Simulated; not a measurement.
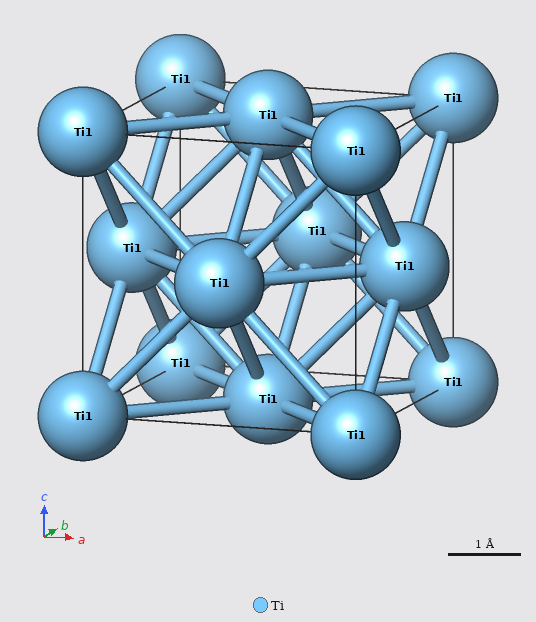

Figure 1. The structure as given in the input (ball-and-stick view of the cell 4 times as large as that of the calculation, set on its symmetry axes, seen slightly off an axis; atoms are numbered from 1 in the order of the input). An atom can appear more than once, as a periodic image. Near neighbours in the periodic cell (some may lie outside the picture): Ti has 12 Ti at 2.87 Å.

**Run report: Ti, geometry relaxation**

- system: Ti (Fm-3m, 1 atom in the cell)
- method: DFT, PBEsol, PAW with the program's default frozen-core files, scalar-relativistic, no spin polarisation

The structure was built on a prototype by a generator; it need not be a known phase. It belongs to a series of runs on one base structure; here: cell relaxed at zero pressure. Figures and captions count atoms from 1; the log counts them from 0 in places.

## The input
```yaml
crystal:
  lattice:
    - [0.0, 2.0300867896, 2.0300867896]
    - [2.0300867896, 0.0, 2.0300867896]
    - [2.0300867896, 2.0300867896, 0.0]
  atoms:
    - { symbol: Ti, position: [0.0, 0.0, 0.0] }
kpoints:
  mp_grid: { grid: [17, 17, 17] }
scf:
  occupations: { method: fermi_dirac, width: 0.08 }
hamiltonian:
  xc: pbesol
  pseudopotentials: { kind: paw }
output:
  forces: true
  stress: true
  write_density: true
  write_potential: true
  elf: true
  volumetric_format: npy
relax:
  f_tol: 0.005
  max_steps: 40
  cell: {}
```

Hardware: 1 thread of Arm Neoverse V2, 112 GiB of memory available, shared host.

Run as:
```bash
dft run input.yaml --threads 1 --pin off --max-ram 3584MiB --backend cpu --events-out ev --progress --plain --runs-dir out
```

## What the program printed
```
Engine: dft, aarch64-unknown-linux-gnu
Pseudopotentials: kind: paw
Pseudopotential: Ti, paw, valence charge 12, recommended cutoff 420 eV (normal), Ti.paw
Functional definition: PBEsol
  exchange = pbesol_x
  correlation = pbesol_c
Crystal: 1 atoms, lattice volume = 16.733 Å³
Basis set: ecut = 420 eV, 331 PW (Γ), exchange–correlation on 40×40×40 points (8 copies of the dense FFT grid, shifted against one another)
Bands: 10, of which v1, the nominal top of the filled ones, is band 6 counted from 1 (5 counted from 0)
Symmetry: 48 space group operations
Space group: Fm-3m (ITA 225), of the structure as read, at distance tolerance 2.6e-5 Å
k-points: 165 of 4913
Non-local potential: Ti, projectors of the file, l = 0: 3, l = 1: 2, l = 2: 3, l = 3: 1
PAW form: soft (Blöchl's): semilocal exchange-correlation on the pseudo side does not see the compensation charge
PAW frozen core: Ti, regenerated for the run's functional, and the local potential with it (the file was generated under x = pbe(κ = 0.804, μ = 0.2195149727645171), c = pbe(β = 0.06672455060314922))
PAW one-centre angular grid: Ti, 590 points (default); XC on 64 Gauss nodes
Initial density: superposition of atomic densities (neutral atoms: chi_scale 0, normalization atom), corrected by the library's trained network
Initial wavefunctions: pseudopotential atomic-orbital guess
Functional: x = pbesol(κ = 0.804, μ = 0.12345679012345678), c = pbesol(β = 0.046)
SCF iter   1: F=—  HF=-2473.859687 eV  |F-HF|=—  |Δ(HF+E_count)|=         —  Δρ=6.69e-3  dr2=5.41e-3  ethr=1.77e-3  ⟨swp⟩=4.3  Hψ=8635  notcnv=0
preconditioner: auto → none  [metal: Δε(μ)=0.009 eV  Ē_g=4.323 eV  σ=0.080 eV  W_gap=0.03  n_scr=0 (ndim 8)  ℏωp=18.2 eV  f_vac=0.000  D(μ)=1.64/eV (n_scr^D=14)]
SCF iter   2: F=—  HF=-2473.857941 eV  |F-HF|=—  |Δ(HF+E_count)|=   1.75e-3  Δρ=2.08e-3  dr2=4.22e-4  ethr=4.51e-5  ⟨swp⟩=3.0  Hψ=4531  notcnv=0
SCF iter   3: F=—  HF=-2473.857841 eV  |F-HF|=—  |Δ(HF+E_count)|=   9.96e-5  Δρ=1.02e-3  dr2=4.24e-5  ethr=3.52e-6  ⟨swp⟩=2.9  Hψ=2818  notcnv=0
SCF iter   4: F=—  HF=-2473.857862 eV  |F-HF|=—  |Δ(HF+E_count)|=   2.07e-5  Δρ=8.33e-5  dr2=3.90e-7  ethr=3.53e-7  ⟨swp⟩=1.0  Hψ=1650  notcnv=0
iter 5 did not close the SCF: its close was put off for the readings that it lacked (scf_convergence_deferred on its scf_iter line)
SCF iter   5: F=-2473.857862 eV  HF=-2473.857862 eV  |F-HF|=1.47e-9  |Δ(HF+E_count)|=   1.05e-7  Δρ=5.63e-6  dr2=3.76e-9  ethr=3.25e-9  ⟨swp⟩=2.0  Hψ=1890  notcnv=0
SCF iter   6: F=-2473.857862 eV  HF=-2473.857862 eV  |F-HF|=1.36e-12  |Δ(HF+E_count)|=  3.11e-10  Δρ=4.09e-7  dr2=1.25e-11  ethr=3.13e-11  ⟨swp⟩=3.9  Hψ=7187  notcnv=0
SCF 1 converged in 6 iterations: F = -2473.857862 eV  dr2 = 1.25e-11
  greatest PAW one-centre occupation: 0.999 electrons in one spin orbital (limit 2), on the Ti atom at site 0 (counted from 0), in its partial waves of l = 0
relax step   1: F+E_penalty+E_count = -2473.85786212 eV  Δ(F+E_penalty+E_count) = +0.000e0 eV  max|allowed force component| = 0.000e0 eV/Å  Δτ_max = 0.0000 Å  P = -0.200 GPa  Ω = 16.733 Å³  (6 SCF iters, dr2 threshold 1.00e-7 eV, accepted)
Crystal: 1 atoms, lattice volume = 16.682 Å³
Initial density: handed on by an earlier stage of this run
Initial wavefunctions: those handed on with the density
iter 1 solved again at ethr=9.93e-9 eV; its pass at ethr=3.10e-3 eV (dr2=1.19e-6 eV) is discarded
SCF iter   1: F=—  HF=-2473.857873 eV  |F-HF|=—  |Δ(HF+E_count)|=         —  Δρ=9.36e-5  dr2=1.52e-6  ethr=9.93e-9  ⟨swp⟩=2.0  Hψ=10706  notcnv=0
preconditioner: auto → none  [metal: Δε(μ)=0.008 eV  Ē_g=4.300 eV  σ=0.080 eV  W_gap=0.02  n_scr=0 (ndim 8)  ℏωp=18.2 eV  f_vac=0.000  D(μ)=1.65/eV (n_scr^D=14)]
SCF iter   2: F=—  HF=-2473.857873 eV  |F-HF|=—  |Δ(HF+E_count)|=   3.29e-7  Δρ=5.06e-5  dr2=2.14e-7  ethr=9.93e-9  ⟨swp⟩=2.1  Hψ=2458  notcnv=0
SCF iter   3: F=-2473.857874 eV  HF=-2473.857874 eV  |F-HF|=7.71e-8  |Δ(HF+E_count)|=   8.96e-8  Δρ=1.66e-5  dr2=1.52e-8  ethr=8.33e-10  ⟨swp⟩=6.8  Hψ=7602  notcnv=0
SCF 2 converged in 3 iterations: F = -2473.857874 eV  dr2 = 1.52e-8
relax step   2: F+E_penalty+E_count = -2473.85787365 eV  Δ(F+E_penalty+E_count) = -1.153e-5 eV  max|allowed force component| = 0.000e0 eV/Å  Δτ_max = 0.0000 Å  P = +0.151 GPa  Ω = 16.682 Å³  energy of the carried Pulay correction = +3.307e-6 eV  (3 SCF iters, dr2 threshold 1.00e-7 eV, accepted)
Crystal: 1 atoms, lattice volume = 16.704 Å³
iter 1 solved again at ethr=1.47e-9 eV; its pass at ethr=3.10e-3 eV (dr2=1.76e-7 eV) is discarded
SCF iter   1: F=—  HF=-2473.857882 eV  |F-HF|=—  |Δ(HF+E_count)|=         —  Δρ=3.67e-5  dr2=2.48e-7  ethr=1.47e-9  ⟨swp⟩=2.0  Hψ=10726  notcnv=0
preconditioner: auto → none  [metal: Δε(μ)=0.007 eV  Ē_g=4.293 eV  σ=0.080 eV  W_gap=0.02  n_scr=0 (ndim 8)  ℏωp=18.2 eV  f_vac=0.000  D(μ)=1.65/eV (n_scr^D=14)]
SCF iter   2: F=-2473.857882 eV  HF=-2473.857882 eV  |F-HF|=1.68e-8  |Δ(HF+E_count)|=   1.70e-7  Δρ=1.41e-5  dr2=2.04e-8  ethr=4.76e-10  ⟨swp⟩=4.8  Hψ=8378  notcnv=0
SCF 3 converged in 2 iterations: F = -2473.857882 eV  dr2 = 2.04e-8
relax step   3: F+E_penalty+E_count = -2473.85788245 eV  Δ(F+E_penalty+E_count) = -8.795e-6 eV  max|allowed force component| = 0.000e0 eV/Å  Δτ_max = 0.0000 Å  P = -0.001 GPa  Ω = 16.704 Å³  energy of the carried Pulay correction = +1.887e-6 eV  (2 SCF iters, dr2 threshold 5.71e-8 eV, accepted)
Initial wavefunctions: pseudopotential atomic-orbital guess (no wavefunctions were taken with the density)
iter 1 solved again at ethr=2.40e-8 eV; its pass at ethr=3.10e-3 eV (dr2=2.88e-6 eV) is discarded
SCF iter   1: F=—  HF=-2473.857879 eV  |F-HF|=—  |Δ(HF+E_count)|=         —  Δρ=1.38e-5  dr2=1.95e-8  ethr=2.40e-8  ⟨swp⟩=2.2  Hψ=12466  notcnv=0
SCF iter   2: F=—  HF=-2473.857881 eV  |F-HF|=—  |Δ(HF+E_count)|=   1.68e-6  Δρ=3.21e-6  dr2=1.79e-9  ethr=1.62e-10  ⟨swp⟩=2.0  Hψ=2651  notcnv=0
SCF iter   3: F=—  HF=-2473.857881 eV  |F-HF|=—  |Δ(HF+E_count)|=  1.47e-10  Δρ=1.47e-6  dr2=1.21e-10  ethr=1.49e-11  ⟨swp⟩=2.9  Hψ=2730  notcnv=0
SCF iter   4: F=—  HF=-2473.857881 eV  |F-HF|=—  |Δ(HF+E_count)|=  2.44e-10  Δρ=3.28e-7  dr2=6.99e-12  ethr=1.00e-12  ⟨swp⟩=4.9  Hψ=5682  notcnv=0
SCF iter   5: F=-2473.857881 eV  HF=-2473.857881 eV  |F-HF|=4.55e-13  |Δ(HF+E_count)|=  1.50e-11  Δρ=3.78e-8  dr2=1.09e-13  ethr=1.00e-12  ⟨swp⟩=4.0  Hψ=5209  notcnv=0
SCF 4 converged in 5 iterations: F = -2473.857881 eV  dr2 = 1.09e-13
relax step   4: F+E_penalty+E_count = -2473.85788113 eV  Δ(F+E_penalty+E_count) = +1.314e-6 eV  max|allowed force component| = 0.000e0 eV/Å  Δτ_max = 0.0000 Å  P = -0.001 GPa  Ω = 16.704 Å³  stress off target by 1.10e-3 GPa  SCF on the basis re-selected at this cell (its energy is not comparable with the rows above)  (5 SCF iters)
```

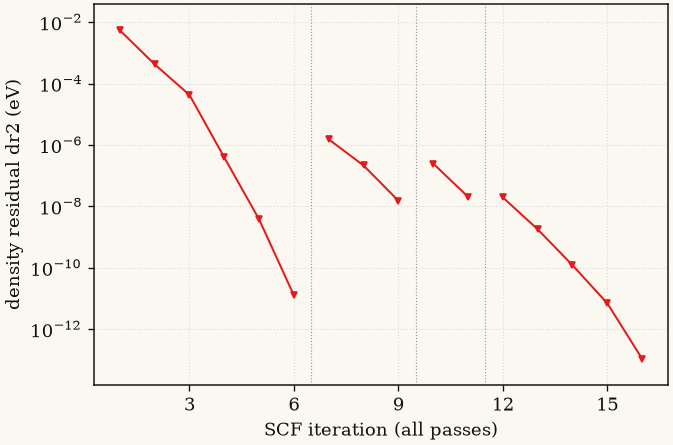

Figure 2. Convergence of the self-consistent field: density residual dr2 against the SCF iteration. The dotted lines part the SCF passes of the relaxation: geometry steps, rejected trials and re-solves on a re-selected basis. The passes take 6, 3, 2 and 5 iterations.

```
basis re-selected at this cell: Δ(F+E_penalty+E_count) = +1.314e-6 eV, ΔP = -0.000 GPa vs the last step (what re-selecting the basis moved, of the pressure what is left beyond the Pulay correction that the steps carried, after the strain that the cell walked since its last selection, with what the two solves' SCF thresholds leave and, on support functions, any second-order correction that the steps lacked; it is no measure of the basis error at this ecutwfc). This SCF's stress stands 1.10e-3 GPa from its target on what of the cell is left free (relax.cell.stress_tol is 5.00e-2 GPa) and its largest allowed force component is 0.00e0 eV/Å (relax.f_tol is 5.00e-3 eV/Å): within both
SCF converged after 5 iterations
Free energy (F): -2473.857881 eV
Harris-Foulkes:  -2473.857881 eV  (|F-HF|=4.55e-13)
Internal energy: -2473.823159 eV  (E = F + TS)
E sigma→0 (E₀):  -2473.840520 eV
Entropy (-TS):   -0.034722 eV (-34.722 meV/atom)
Fermi energy:    13.765063 eV
--- Per-component energies (eV) ---
  E_band       = -149.434891
  E_kinetic    = 273.256757
  E_local      = -791.822812  (includes V_loc(G=0)·N_el)
  E_nonlocal   = 9.524592
  E_hartree    = 326.083620
  E_xc         = -96.924219
  E_vxc        = -121.805018  (∫ρ·V_xc dr)
  E_paw        = -1022.641500  (= ΣΔE_a)
  E_vpaw       = -170.755770  (= ΣTr[D̂ρ^β])
  E_aug_tail   = 0.000110  (compensation charges beyond the density's cutoff)
  E_ewald      = -1171.439092
  E_core_change = 0.139384  (= ΣΔE_core)
  E_smearing   = -0.034722  (= −TS)
  E_closure    = -0.000000  (closes the sum)
  Σ components = -2473.857881   (vs F -2473.857881, Δ=0.00e0)
--- Forces (eV/Å), atoms counted from 1 ---
  atom   1  Ti    -0.00000000    -0.00000000    -0.00000000
  max |Σ_I F_I| component: 3.08e-32 eV/Å
--- Stress (GPa, compression-positive) ---
       -0.001097       0.000000       0.000000
        0.000000      -0.001097       0.000000
        0.000000       0.000000      -0.001097
  P = ⅓ Tr σ = -0.0011 GPa (-0.011 kbar)
--- Band table (eV; the first three rows and the last of 165) ---
  k-point 0: bands = ["-42.6023", "-18.5247", "-18.5247", "-18.5247", "7.5992", "14.6685", "14.6685", "14.6685", "16.3894", "16.3894"]
  k-point 1: bands = ["-42.5974", "-18.5519", "-18.5280", "-18.5280", "7.7155", "14.5945", "14.7118", "14.7118", "16.3607", "16.3607"]
  k-point 2: bands = ["-42.5833", "-18.6294", "-18.5376", "-18.5376", "8.0551", "14.3955", "14.8218", "14.8218", "16.2993", "16.2993"]
  k-point 164: bands = ["-42.4075", "-19.0482", "-18.9996", "-18.8005", "12.1501", "13.2147", "13.5019", "16.0092", "17.8003", "21.9338"]
--- Relaxed structure (3 steps of the walk, 3 accepted, 1 SCFs on fresh bases) ---
  F+E_penalty+E_count = -2473.85788113 eV   max|allowed force component| = 0.000e0 eV/Å   (the final SCF, on the basis selected at the relaxed cell)
  cell:  # Å, volume = 16.7037 Å³
    - [1.082766556990313e-34, 2.0289010322488923, 2.0289010322488923]
    - [2.0289010322488923, 6.36921504111948e-36, 2.0289010322488923]
    - [2.0289010322488923, 2.0289010322488923, 1.2738430082238976e-35]
  atoms:
    - { symbol: Ti, position: [0.0, 0.0, 0.0] }
```

## File rho_z.tsv
```
# z_ang	rho[e/angstrom^3]
# format = dft-planar-average/11
# lattice	0.000000000	2.028901032	2.028901032
# lattice	2.028901032	0.000000000	2.028901032
# lattice	2.028901032	2.028901032	0.000000000
# sites	1
# site	22	0.000000000	0.000000000	0.000000000
0.000000	1.578681e0
0.143465	1.516401e0
0.286930	1.337789e0
0.430395	1.074254e0
0.573860	7.839939e-1
0.717325	5.322139e-1
0.860790	3.591973e-1
1.004255	2.648268e-1
1.147720	2.221400e-1
1.291185	2.043231e-1
1.434650	1.991175e-1
1.578115	2.043231e-1
1.721580	2.221400e-1
1.865045	2.648268e-1
2.008510	3.591973e-1
2.151975	5.322139e-1
2.295439	7.839939e-1
2.438904	1.074254e0
2.582369	1.337789e0
2.725834	1.516401e0
```

## File v_z.tsv
```
# z_ang	v_es[eV]	v_tot[eV]
# format = dft-planar-average/11
# xc	pbesol
# density_cutoff_ev	1680
# datasets	Ti=:simpson_from_first_knot:soft:shift=-797321
# lattice	0.000000000	2.028901032	2.028901032
# lattice	2.028901032	0.000000000	2.028901032
# lattice	2.028901032	2.028901032	0.000000000
# sites	1
# site	22	0.000000000	0.000000000	0.000000000
0.000000	4.061407e-1	-1.295233e1
0.143465	6.582634e-1	-1.261272e1
0.286930	1.413539e0	-1.159199e1
0.430395	2.666431e0	-9.907372e0
0.573860	4.383344e0	-7.623409e0
0.717325	6.456818e0	-4.896766e0
0.860790	8.679360e0	-2.024115e0
1.004255	1.075921e1	5.954661e-1
1.147720	1.235643e1	2.531048e0
1.291185	1.323889e1	3.534214e0
1.434650	1.349159e1	3.798769e0
1.578115	1.323889e1	3.534214e0
1.721580	1.235643e1	2.531048e0
1.865045	1.075921e1	5.954661e-1
2.008510	8.679360e0	-2.024115e0
2.151975	6.456818e0	-4.896766e0
2.295439	4.383344e0	-7.623409e0
2.438904	2.666431e0	-9.907372e0
2.582369	1.413539e0	-1.159199e1
2.725834	6.582634e-1	-1.261272e1
```

## Trajectory as extended XYZ (Å, eV, eV/Å), 4 frames, from step=1 to step=4
```
1
Lattice="0.0000 2.0301 2.0301 2.0301 0.0000 2.0301 2.0301 2.0301 0.0000" Properties=species:S:1:pos:R:3:forces:R:3 step=1 energy=-2473.85786 pressure_GPa=-0.20
Ti    0.0000    0.0000    0.0000    0.0000   0.0000   0.0000
1
Lattice="0.0000 2.0280 2.0280 2.0280 0.0000 2.0280 2.0280 2.0280 0.0000" Properties=species:S:1:pos:R:3:forces:R:3 step=2 energy=-2473.85787 pressure_GPa=0.15
Ti    0.0000    0.0000    0.0000    0.0000   0.0000   0.0000
1
Lattice="0.0000 2.0289 2.0289 2.0289 0.0000 2.0289 2.0289 2.0289 0.0000" Properties=species:S:1:pos:R:3:forces:R:3 step=3 energy=-2473.85788 pressure_GPa=-0.00
Ti    0.0000    0.0000    0.0000    0.0000   0.0000   0.0000
1
Lattice="0.0000 2.0289 2.0289 2.0289 0.0000 2.0289 2.0289 2.0289 0.0000" Properties=species:S:1:pos:R:3:forces:R:3 step=4 energy=-2473.85788 pressure_GPa=-0.00
Ti    0.0000    0.0000    0.0000    0.0000   0.0000   0.0000
```

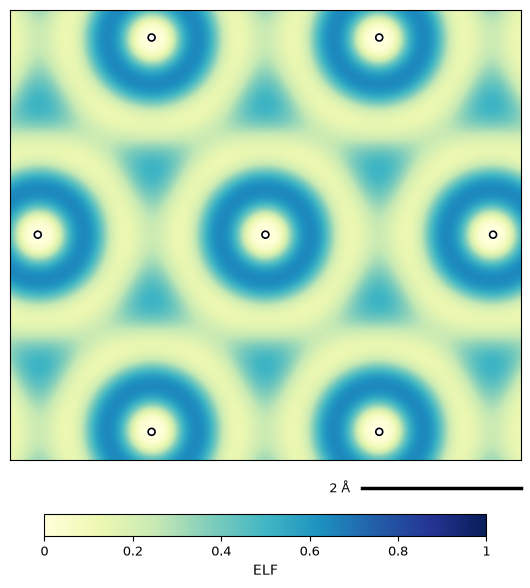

Figure 3. Electron localisation function on the (111) plane of the conventional cell. Circles mark the nuclei in the plane (Ti). The section cuts through Ti sites. Ti–Ti (2.87 Å): the ELF is about 0.25 at the midpoint; no shared electron pair. The strong features right at Ti lie inside the PAW spheres (semicore, d or f shells) and say nothing about bonding. Core electrons are frozen (PAW), so the fields are smoothed inside the atomic spheres.

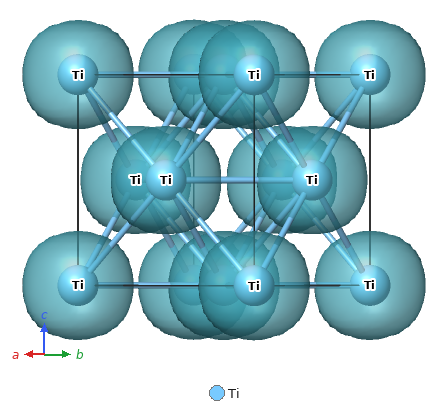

Figure 4. Isosurface of the valence electron density at 0.3 e/Å³ (cyan), seen at an oblique angle. Sticks mark near contacts. The outline is the cell set on symmetry axes. At this value the density breaks into separate islands; it holds about 80 % of the electrons treated as valence (semicore included). It is pinched off along the Ti–Ti (2.87 Å) contacts. On the grid the lowest density along these lines, outside the cores, is 0.2 e/Å³ (Ti–Ti, 2.87 Å).

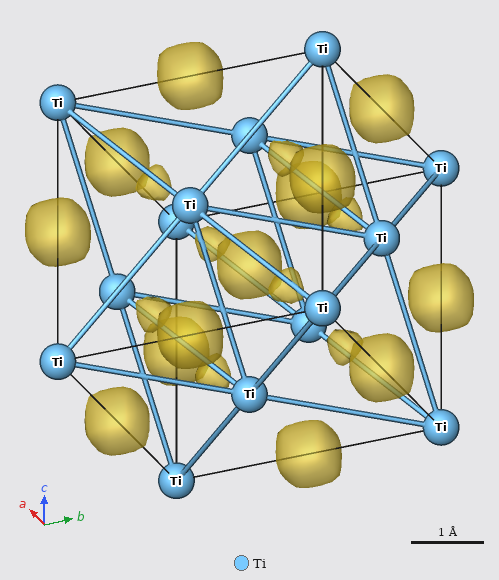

Figure 5. Isosurface of the electron localisation function at 0.6 (yellow), seen at an oblique angle. Core shells and regions of very low density are left out. Sticks mark near contacts. The outline is the cell set on symmetry axes. Values along the shortest contacts: Ti–Ti (2.87 Å): the ELF is about 0.20 at the midpoint (no shared electron pair).

## Key numbers

```csv
quantity,value
outcome,converged
space group (tolerance 0.01 Å),Fm-3m (225)
electrons treated,12
free energy,−2473.8579 eV
Fermi energy,13.765 eV
pressure,0.00 GPa
final volume,16.70 Å³
largest force (length of the vector) at the end,under 0.001 eV/Å
final cell,"a = 2.869 Å, b = 2.869 Å, c = 2.869 Å, α = 60.00°, β = 60.00°, γ = 60.00°"
wall time,5.4 s
peak memory,0.31 GiB
```
